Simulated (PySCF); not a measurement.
## C₄H₄N₂Si: one change and its effect

System: C₄H₄N₂Si.
Method of the first run: GIAO PBE0/STO-3G NMR shielding, non-relativistic, gas phase (PySCF 2.14.0).

The geometry comes from this level: PBE0-D3(BJ)/def2-SVP. Text and figures count atoms from 1; the logs count them from 0 in places.

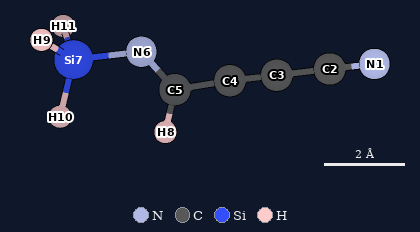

The structure as given in the input (ball-and-stick view, seen at a tilt; atoms are numbered from 1 in the order of the input). Bond lengths as drawn: C–C 1.22 to 1.44 Å, C–H 1.11 Å, C–N 1.16 to 1.27 Å, H–Si 1.49 to 1.50 Å and N–Si 1.76 Å.

Input file, the first run:
```
{"job": {"kind": "nmr", "xc": "PBE0", "basis": "STO-3G", "pop": true}, "charge": 0, "multiplicity": 1}
N      5.119801     1.271667    -0.040883
C      4.034705     0.856678     0.011880
C      2.756170     0.360420     0.077800
C      1.620675    -0.076753     0.135660
C      0.304233    -0.645344     0.230590
N     -0.726495    -0.015184    -0.154195
Si    -2.368058    -0.645667    -0.071107
H      0.288959    -1.668746     0.665029
H     -3.163536     0.290652     0.770223
H     -2.402104    -2.024835     0.518139
H     -2.907387    -0.668128    -1.458927
```

The first line tells a small driver script what to run in PySCF; the rest is the geometry in Å.

Command:
```bash
OMP_NUM_THREADS=1 python <driver script> task.json out
```

Hardware: 1 CPU thread, shared host.

Output (the first run):
```
coarse grid: 10576 points
cycle   1  E = -546.4923327893  dE =  1.104e+00  |g| = 6.855e-01  |ddm| = 4.996e+00
cycle   2  E = -546.0408002733  dE =  4.515e-01  |g| = 1.422e+00  |ddm| = 2.295e+00
cycle   3  E = -546.6332556146  dE = -5.925e-01  |g| = 1.303e-01  |ddm| = 1.604e+00
cycle   4  E = -546.6366235476  dE = -3.368e-03  |g| = 7.913e-02  |ddm| = 2.256e-01
cycle   5  E = -546.6383402738  dE = -1.717e-03  |g| = 1.708e-02  |ddm| = 1.003e-01
cycle   6  E = -546.6384331197  dE = -9.285e-05  |g| = 4.097e-03  |ddm| = 2.370e-02
cycle   7  E = -546.6384370430  dE = -3.923e-06  |g| = 1.741e-03  |ddm| = 5.172e-03
final grid: 100232 points
cycle   8  E = -546.6106768558  dE = -3.157e-06  |g| = 3.391e-03  |ddm| = 1.105e-02
cycle   9  E = -546.6106654031  dE =  1.145e-05  |g| = 7.276e-03  |ddm| = 1.102e-02
cycle  10  E = -546.6106801613  dE = -1.476e-05  |g| = 6.494e-04  |ddm| = 7.653e-03
cycle  11  E = -546.6106802982  dE = -1.369e-07  |g| = 1.875e-04  |ddm| = 1.065e-03
cycle  12  E = -546.6106803093  dE = -1.105e-08  |g| = 4.620e-05  |ddm| = 2.781e-04
cycle  13  E = -546.6106803098  dE = -5.178e-10  |g| = 1.492e-05  |ddm| = 5.518e-05
converged SCF energy = -546.6106803098

GIAO shielding tensors (ppm)
atom      isotropic    diamagn.    paramagn.     s11        s22        s33       span
  0 N       60.890     319.269    -258.380    -66.550    -57.749    306.968    373.519
  1 C      146.903     265.487    -118.584     76.746     76.981    286.981    210.235
  2 C      169.979     264.584     -94.605    134.420    143.278    232.240     97.820
  3 C      175.416     263.833     -88.418    115.061    115.701    295.485    180.424
  4 C      119.930     253.366    -133.435     27.279    156.227    176.285    149.006
  5 N      -71.114     316.912    -388.026   -602.092     -2.435    391.184    993.276
  6 Si     563.045     867.302    -304.257    508.373    554.863    625.900    117.527
  7 H       24.997      30.567      -5.570     23.279     23.557     28.155      4.876
  8 H       29.235      29.763      -0.528     25.764     27.622     34.320      8.556
  9 H       29.663      30.054      -0.391     26.650     27.204     35.136      8.487
 10 H       29.239      29.638      -0.399     25.764     27.620     34.334      8.570
```

The input of the second run differs as follows (lines with − go, lines with + come):
```diff
-"basis": "STO-3G"
+"basis": "6-31G"
```

Predict how the results change.

The total energy of the second run is 4100.0 kcal/mol lower, which measures the change of settings and not a stability. The HOMO goes from −5.09 to −7.75 eV. The LUMO goes from 0.28 to −2.63 eV. The dipole moment goes from 4.86 to 4.72 D. Of all shieldings, the largest change is that of Si7, by −106.2 ppm. The SCF takes 15 iterations against 13. The basis functions go from 43 to 75.

Output (the second run):
```
coarse grid: 10576 points
cycle   1  E = -553.1449802396  dE =  1.047e+00  |g| = 4.936e-01  |ddm| = 5.660e+00
cycle   2  E = -552.9008219271  dE =  2.442e-01  |g| = 1.138e+00  |ddm| = 7.775e+00
cycle   3  E = -553.2081181635  dE = -3.073e-01  |g| = 9.574e-02  |ddm| = 4.193e+00
cycle   4  E = -553.2092511812  dE = -1.133e-03  |g| = 7.459e-02  |ddm| = 5.814e-01
cycle   5  E = -553.2104602694  dE = -1.209e-03  |g| = 2.213e-02  |ddm| = 1.718e-01
cycle   6  E = -553.2105945839  dE = -1.343e-04  |g| = 3.044e-03  |ddm| = 3.487e-02
cycle   7  E = -553.2105961129  dE = -1.529e-06  |g| = 1.889e-03  |ddm| = 8.443e-03
final grid: 100232 points
cycle   8  E = -553.1443741203  dE = -1.086e-05  |g| = 5.646e-03  |ddm| = 6.618e-02
cycle   9  E = -553.1443513914  dE =  2.273e-05  |g| = 1.102e-02  |ddm| = 3.002e-02
cycle  10  E = -553.1443819869  dE = -3.060e-05  |g| = 1.721e-03  |ddm| = 1.977e-02
cycle  11  E = -553.1443828035  dE = -8.165e-07  |g| = 4.153e-04  |ddm| = 4.218e-03
cycle  12  E = -553.1443828439  dE = -4.046e-08  |g| = 1.574e-04  |ddm| = 1.175e-03
cycle  13  E = -553.1443828490  dE = -5.098e-09  |g| = 4.636e-05  |ddm| = 3.050e-04
cycle  14  E = -553.1443828493  dE = -2.640e-10  |g| = 3.466e-05  |ddm| = 1.606e-04
cycle  15  E = -553.1443828496  dE = -2.874e-10  |g| = 2.636e-06  |ddm| = 7.333e-05
converged SCF energy = -553.1443828496

GIAO shielding tensors (ppm)
atom      isotropic    diamagn.    paramagn.     s11        s22        s33       span
  0 N      -22.423     339.189    -361.612   -192.473   -173.382    298.587    491.061
  1 C       94.148     267.190    -173.042     -4.001     -3.766    290.212    294.213
  2 C      132.341     261.848    -129.507     82.247     87.567    227.209    144.963
  3 C      127.703     283.950    -156.247     38.512     45.369    299.228    260.716
  4 C       50.090     256.166    -206.076    -46.090     62.577    133.782    179.872
  5 N     -160.786     326.807    -487.593   -643.891   -146.815    308.348    952.239
  6 Si     456.882     879.884    -423.002    396.961    444.981    528.704    131.743
  7 H       23.487      24.412      -0.926     21.486     23.285     25.690      4.204
  8 H       27.279      28.056      -0.777     24.072     26.158     31.608      7.536
  9 H       27.751      27.136       0.614     24.943     25.906     32.403      7.460
 10 H       27.283      27.997      -0.714     24.074     26.157     31.619      7.545
```

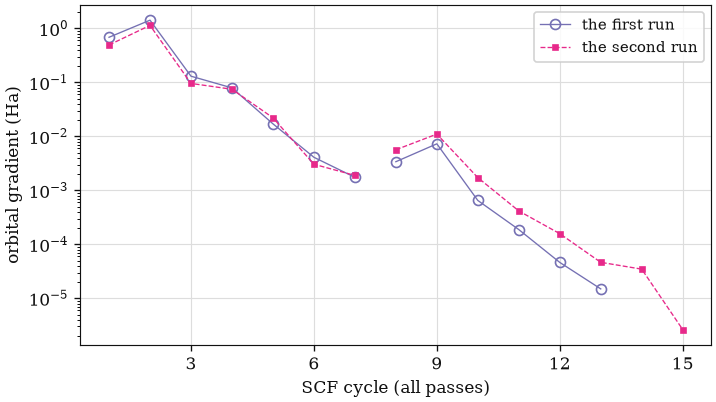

Convergence of the two runs: orbital gradient against the SCF cycle. A break in a curve parts two SCF passes (coarse and final grid). The first run takes 13 cycles in all, and the second run takes 15.

The two runs side by side:

```tsv
quantity	the first run	the second run
outcome	converged	converged
total energy (hartree)	−546.610680	−553.144383
HOMO (eV)	−5.09	−7.75
LUMO (eV)	0.28	−2.63
dipole moment (D)	4.86	4.72
shielding of N1 (ppm)	60.9	−22.4
shielding of C2 (ppm)	146.9	94.1
shielding of C3 (ppm)	170.0	132.3
shielding of C4 (ppm)	175.4	127.7
shielding of C5 (ppm)	119.9	50.1
shielding of N6 (ppm)	−71.1	−160.8
shielding of Si7 (ppm)	563.0	456.9
SCF iterations	13	15
basis functions	43	75
wall time (shared host)	3.6 s	7.3 s
```

Hardware used for the timed runs behind this: one thread of Arm Neoverse V1. The machines were shared with other jobs.
